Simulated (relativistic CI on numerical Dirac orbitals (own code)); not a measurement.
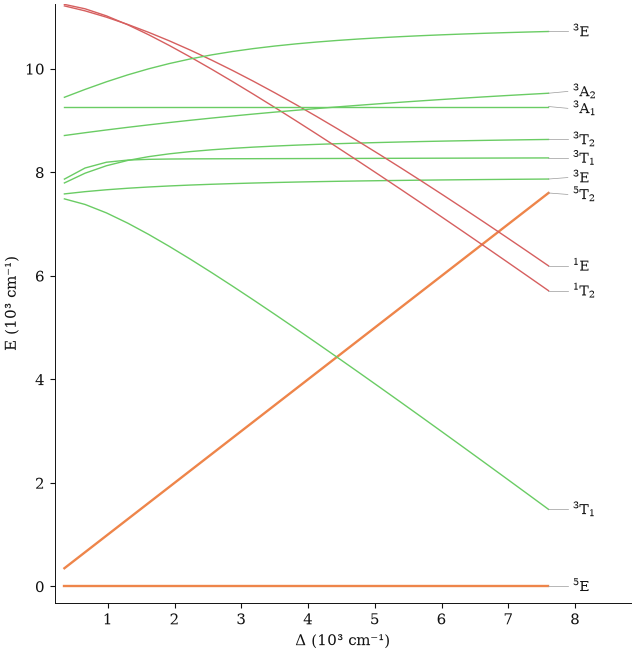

Term energies above the ground term against the cubic field splitting, with B = 350 cm⁻¹, C = 1,530 cm⁻¹. Parametric ligand-field model of a d shell (Racah B and C, crystal field, no spin-orbit coupling), computed by exact diagonalisation. Parity subscripts are left off.

Which d count and geometry does this diagram belong to?

Answer. d⁶ in a tetrahedral field (d⁴ in an octahedral field gives the same diagram). The ground term is ⁵E over the whole range. At Δ = 3,500 cm⁻¹ the lowest spin-allowed transitions from ⁵E go to ⁵T₂ at 3,500 cm⁻¹ (2860 nm).
